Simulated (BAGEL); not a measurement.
# One shape, several levels: singlet AlNH3O+

Wanted: a comparison of 6 runs (HF/STO-3G, HF/def2-SVPD, B3LYP/6-31G*, B3LYP/def2-SVPD, PBE0/def2-SVPD, RI-MP2/def2-SVPD) of singlet AlNH3O+. 

The results are computed with BAGEL 1.2.2.

## 1. The structure to begin with

AlNH3O+: 6 atoms, total charge +1, spin state singlet. SMILES of the parent species: `[NH2][Al][OH]`. Geometry: relaxed at PBE0-D4/def2-TZVP. This is one conformer, not always the lowest. That shape belongs to the parent species and isn't relaxed for this state.

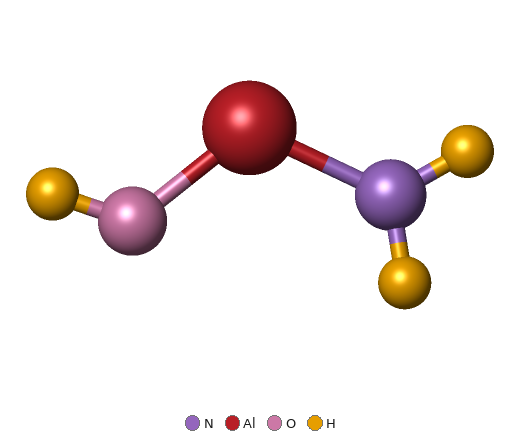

The structure, seen from a chosen angle (nitrogen purple, aluminium red, oxygen pink, hydrogen amber).

## 2. A single-point energy at HF/STO-3G (density fitting with qzvpp-jkfit) (run 1)

input.json reads:

```json
{ "bagel": [

{
  "title": "molecule",
  "basis": "sto-3g",
  "df_basis": "qzvpp-jkfit",
  "angstrom": true,
  "geometry": [
    { "atom": "N", "xyz": [      -0.923900,       0.240200,      -0.760800 ] },
    { "atom": "Al", "xyz": [       0.595200,       0.601300,       0.070700 ] },
    { "atom": "O", "xyz": [       1.194100,      -0.618500,       1.101200 ] },
    { "atom": "H", "xyz": [      -1.434300,      -0.623600,      -0.657200 ] },
    { "atom": "H", "xyz": [      -1.394700,       0.861600,      -1.396800 ] },
    { "atom": "H", "xyz": [       2.005700,      -0.525100,       1.596800 ] }
  ]
},

{ "title": "hf", "charge": 1 },

{ "title": "print", "file": "orbitals.molden", "orbitals": true }

]}
```

Launch:

```bash
$ BAGEL_NUM_THREADS=1 BAGEL input.json > input.out
```

What it wrote:

```text
* using 1 threads per process

  ===============================================================
  ===============================================================

  *** Geometry ***

  { "atom" : "N", "xyz" : [     -1.745918,      0.453912,     -1.437704 ] },
  { "atom" : "Al", "xyz" : [      1.124765,      1.136292,      0.133604 ] },
  { "atom" : "O", "xyz" : [      2.256522,     -1.168796,      2.080966 ] },
  { "atom" : "H", "xyz" : [     -2.710434,     -1.178433,     -1.241928 ] },
  { "atom" : "H", "xyz" : [     -2.635601,      1.628188,     -2.639569 ] },
  { "atom" : "H", "xyz" : [      3.790224,     -0.992295,      3.017515 ] },

  Number of auxiliary basis functions:      336

  Since a DF basis is specified, we compute 2- and 3-index integrals:
    o Being stored without compression. Storage requirement is 0.001 GB

  Number of basis functions:       22
  Number of electrons      :       31

    * METHOD: MOLECULE                             0.07

  *** RHF ***

  === Nuclear Repulsion ===
    93.7312134343

      * DIIS with orbital gradients will be used.

  === RHF iteration (sto-3g) ===
      0       -368.09331389          0.02390158           0.00
      1       -368.16593730          0.01221565           0.00
      2       -368.18461395          0.00136710           0.00
[... 10 lines of this table left out ...]
     13       -368.18513079          0.00000000           0.00
    * SCF iteration converged.

    * Permanent dipole moment:
           (   -1.080096,    -1.710558,     0.158773) a.u.

    * METHOD: HF                                   0.12

    * METHOD: PRINT                                0.00

  ===============================================================
```

Run time: 0.32 s. Hardware: 1 thread of Arm Neoverse V1, shared host.

## 3. A single-point energy at HF/def2-SVPD (density fitting with qzvpp-jkfit) (run 2)

input.json reads:

```json
{ "bagel" : [

{
  "title" : "molecule",
  "basis" : "def2-svpd.json",
  "df_basis" : "qzvpp-jkfit",
  "angstrom" : true,
  "geometry" : [
    { "atom" : "N", "xyz" : [   -0.923900,    0.240200,   -0.760800 ] },
    { "atom" : "Al", "xyz" : [    0.595200,    0.601300,    0.070700 ] },
    { "atom" : "O", "xyz" : [    1.194100,   -0.618500,    1.101200 ] },
    { "atom" : "H", "xyz" : [   -1.434300,   -0.623600,   -0.657200 ] },
    { "atom" : "H", "xyz" : [   -1.394700,    0.861600,   -1.396800 ] },
    { "atom" : "H", "xyz" : [    2.005700,   -0.525100,    1.596800 ] }
  ]
},
{
  "title" : "hf",
  "charge" : 1
},
{
  "title" : "print",
  "file" : "orbitals.molden",
  "orbitals" : true
}

]}
```

The basis set def2-SVPD is read from a file made from the Basis Set Exchange's data (not shown).

Launch:

```bash
$ BAGEL_NUM_THREADS=1 BAGEL input.json > input.out
```

What it wrote:

```text
* using 1 threads per process

  ===============================================================
  ===============================================================

  *** Geometry ***

  { "atom" : "N", "xyz" : [     -1.745918,      0.453912,     -1.437704 ] },
  { "atom" : "Al", "xyz" : [      1.124765,      1.136292,      0.133604 ] },
  { "atom" : "O", "xyz" : [      2.256522,     -1.168796,      2.080966 ] },
  { "atom" : "H", "xyz" : [     -2.710434,     -1.178433,     -1.241928 ] },
  { "atom" : "H", "xyz" : [     -2.635601,      1.628188,     -2.639569 ] },
  { "atom" : "H", "xyz" : [      3.790224,     -0.992295,      3.017515 ] },

  Number of auxiliary basis functions:      336

  Since a DF basis is specified, we compute 2- and 3-index integrals:
    o Being stored without compression. Storage requirement is 0.022 GB

  Number of basis functions:       91
  Number of electrons      :       31

    * METHOD: MOLECULE                             0.11

  *** RHF ***

  === Nuclear Repulsion ===
    93.7312134343

      * DIIS with orbital gradients will be used.

  === RHF iteration (def2-svpd.json) ===
      0       -372.27054796          0.02776033           0.03
      1       -372.41107890          0.02402300           0.03
      2       -372.58471921          0.00198239           0.03
[... 11 lines of this table left out ...]
     14       -372.58657177          0.00000001           0.03
    * SCF iteration converged.

    * Permanent dipole moment:
           (   -0.970828,    -1.990625,     0.376445) a.u.

    * METHOD: HF                                   0.53

    * METHOD: PRINT                                0.02

  ===============================================================
```

Wall time 0.79 s (1 thread of Arm Neoverse V1, shared host).

Runs 3 to 5 aren't shown in full; the table further down has their settings and results.

## 4. The energy at RI-MP2/def2-SVPD (density fitting with qzvpp-jkfit) (run 6)

input.json reads:

```json
{ "bagel": [

{
  "title": "molecule",
  "basis": "def2-svpd.json",
  "df_basis": "qzvpp-jkfit",
  "angstrom": true,
  "geometry": [
    { "atom": "N", "xyz": [      -0.923900,       0.240200,      -0.760800 ] },
    { "atom": "Al", "xyz": [       0.595200,       0.601300,       0.070700 ] },
    { "atom": "O", "xyz": [       1.194100,      -0.618500,       1.101200 ] },
    { "atom": "H", "xyz": [      -1.434300,      -0.623600,      -0.657200 ] },
    { "atom": "H", "xyz": [      -1.394700,       0.861600,      -1.396800 ] },
    { "atom": "H", "xyz": [       2.005700,      -0.525100,       1.596800 ] }
  ]
},

{
  "title": "hf",
  "charge": 1
},

{
  "title": "mp2",
  "charge": 1,
  "ncore": 7
}

]}
```

The basis set def2-SVPD is read from a file made from the Basis Set Exchange's data (not shown).

Launch:

```bash
$ BAGEL_NUM_THREADS=1 BAGEL input.json > input.out
```

What it wrote:

```text
* using 1 threads per process

  ===============================================================
  ===============================================================

  *** Geometry ***

[... 30 lines left out ...]
    * SCF iteration converged.
[... 1 line left out ...]
    * Permanent dipole moment:
[... 2 lines left out ...]
    * METHOD: HF                                   0.54

  *** RHF ***

  === Nuclear Repulsion ===
    93.7312134343

      * DIIS with orbital gradients will be used.

  === RHF iteration (def2-svpd.json) ===
      0       -372.58657177          0.00000000           0.03
    * SCF iteration converged.

    * Permanent dipole moment:
           (   -0.970829,    -1.990625,     0.376445) a.u.

  === DF-MP2 calculation ===

    * freezing 7 orbitals
    * 3-index integral transformation done
    * assembly done

      MP2 correlation energy:   -0.4355082963      0.02

      MP2 total energy:       -373.0220800622

    * METHOD: MP2                                  0.08

  ===============================================================
```

It took 0.87 s on 1 thread of Arm Neoverse V1, shared host.

## 5. Overview of the runs

```tsv
run	level	frozen core orbitals	energy (Eh)	HOMO energy (eV)	LUMO energy (eV)	HOMO–LUMO gap (eV)	wall time
1	HF/STO-3G (density fitting with qzvpp-jkfit)	–	-368.185131	-14.19	-3.28	10.90	0.32 s
2	HF/def2-SVPD (density fitting with qzvpp-jkfit)	–	-372.586572	-16.66	-7.29	9.38	0.79 s
3	B3LYP/6-31G* (density fitting with qzvpp-jkfit, spherical functions)	–	-373.954361	-12.80	-10.30	2.49	2.4 s
4	B3LYP/def2-SVPD (density fitting with qzvpp-jkfit)	–	-373.825976	-13.09	-10.41	2.68	5.1 s
5	PBE0/def2-SVPD (density fitting with qzvpp-jkfit)	–	-373.543732	-13.33	-10.04	3.28	5.1 s
6	RI-MP2/def2-SVPD (density fitting with qzvpp-jkfit)	7	-373.022080	–	–	–	0.87 s
```

## 6. Results

| quantity | value |
| --- | --- |
| run 6: total energy | -373.02208 Eh |
| run 6: correlation energy (7 core orbitals frozen) | -435.5 mEh |

In words: Among the like runs compared (one geometry, species and surroundings), the HOMO–LUMO gap runs from 2.49 eV (B3LYP/6-31G*) to 10.90 eV (HF/STO-3G). The two ends differ in method and basis. Totals of different functionals can't be ranked against each other. In run 1 the basis is minimal, so dipoles, gaps and forces are rough. All runs together took 15 s, the longest 5.1 s.
